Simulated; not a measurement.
**Energy and gradient calculation, with input and output: SiH3Cl**

- system: SiH3Cl
- method: B3LYP/6-31G*, RKS

The geometry comes from this level: PBE0-D4/def2-TZVP. Figures and captions count atoms from 1; the log counts them from 0 in places.

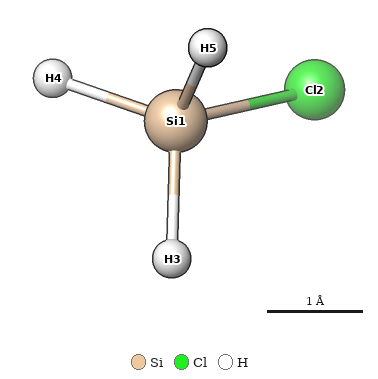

Fig. 1: The structure (ball-and-stick view, seen at a tilt; atoms are numbered from 1 in the order of the input). Bond lengths as drawn: Cl–Si 2.05 Å and H–Si 1.48 Å.

Input file
```yaml
basis:
  gaussian: {orbitals: 6-31Gs-spherical.json}
crystal:
  periodic: [false, false, false]
  atoms:
    - {symbol: Si, position_ang: [-0.112000, 0.018600, -0.030900]}
    - {symbol: Cl, position_ang: [1.838300, -0.513500, 0.329900]}
    - {symbol: H, position_ang: [-0.950900, -0.488300, 1.079100]}
    - {symbol: H, position_ang: [-0.534700, -0.585700, -1.314900]}
    - {symbol: H, position_ang: [-0.190800, 1.495400, -0.104700]}
hamiltonian: {xc: {name: B3LYP}}
accuracy: high
output: {forces: true, orbitals: {seedname: orbitals}}
```

Launched with:
```bash
dft run molecule.yaml --threads 1 --pin off --max-ram 2610MiB --events-out events.jsonl --progress --plain --runs-dir runs
```

Log
```
Functional definition: B3LYP
  name "B3LYP"
  parameter a0 = 0.2
  parameter ax = 0.72
  parameter ac = 0.81
  exchange = (1 - a0 - ax)*slater_x + ax*b88_x + a0*exact_x
  correlation = (1 - ac)*vwn_rpa_c + ac*lyp_c
854 factors; integrals over basis functions are off by at most 4.0e-9 eV
mean field evaluation 1: about -20449.6361 eV, gradient 1.0e1 eV
mean field evaluation 2: about -20449.8127 eV, gradient 7.4e0 eV
mean field evaluation 4: about -20449.9637 eV, gradient 2.6e-1 eV
mean field evaluation 8: about -20450.0603 eV, gradient 1.4e-2 eV
mean field evaluation 16: about -20450.0603 eV, gradient 1.0e-6 eV
mean field -20450.06027117 eV, -751.5258534168 hartree, gradient 2.2e-8 eV, S^2 0.000000; 0 other end points of the search recorded, 0 dependent functions left out
the calculation of the forces begins
reference -20450.06030518 eV, -751.5258546666 hartree; 17, 17 occupied and 25, 25 virtual orbitals, 854 factors
Total energy: -20450.06030518 eV, -751.5258546666 hartree
Atom 0 at    -0.112000     0.018600    -0.030900 Å, force    -0.351043     0.095159    -0.063165 eV/Å
Atom 1 at     1.838300    -0.513500     0.329900 Å, force     0.448929    -0.122391     0.082899 eV/Å
Atom 2 at    -0.950900    -0.488300     1.079100 Å, force    -0.036198     0.003114     0.005059 eV/Å
Atom 3 at    -0.534700    -0.585700    -1.314900 Å, force    -0.032645     0.001390    -0.018800 eV/Å
Atom 4 at    -0.190800     1.495400    -0.104700 Å, force    -0.029043     0.022727    -0.005993 eV/Å
Dipole moment:    -0.332381     0.090707    -0.061533 e Å
```

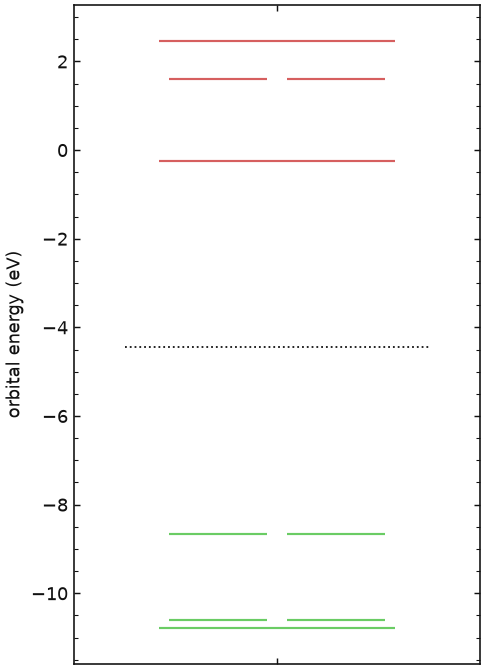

Fig. 2: Orbital energies near the frontier; the dotted line parts filled from empty levels, and levels within 0.02 eV of each other stand side by side. Highest filled −8.66 eV, lowest empty −0.24 eV, 8.42 eV apart.

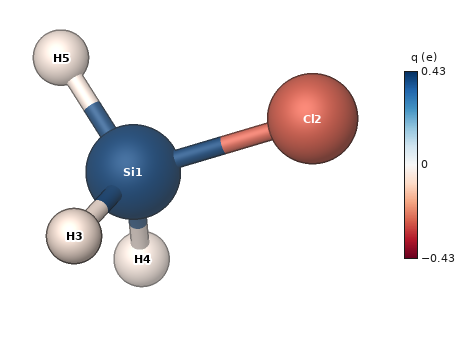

Fig. 3: Mulliken charges, as the colour of each atom (ball-and-stick view, seen at a tilt; atoms are numbered from 1 in the order of the input). By element: Si +0.41, Cl −0.26 and H −0.05 e.

Results in brief

| quantity | value |
| --- | --- |
| outcome | converged |
| total energy | −751.525855 hartree |
| basis functions | 42 |
| largest force | 0.473 eV/Å |
| SCF solution under orbital rotations | stable |
| HOMO | −8.66 eV |
| LUMO | −0.24 eV |
| dipole moment | 1.68 D |
| hardware | 1 thread of Intel Xeon (Granite Rapids), 128 GiB of memory available, shared host |
| wall time | 1.7 s |
| peak memory | 0.14 GiB |
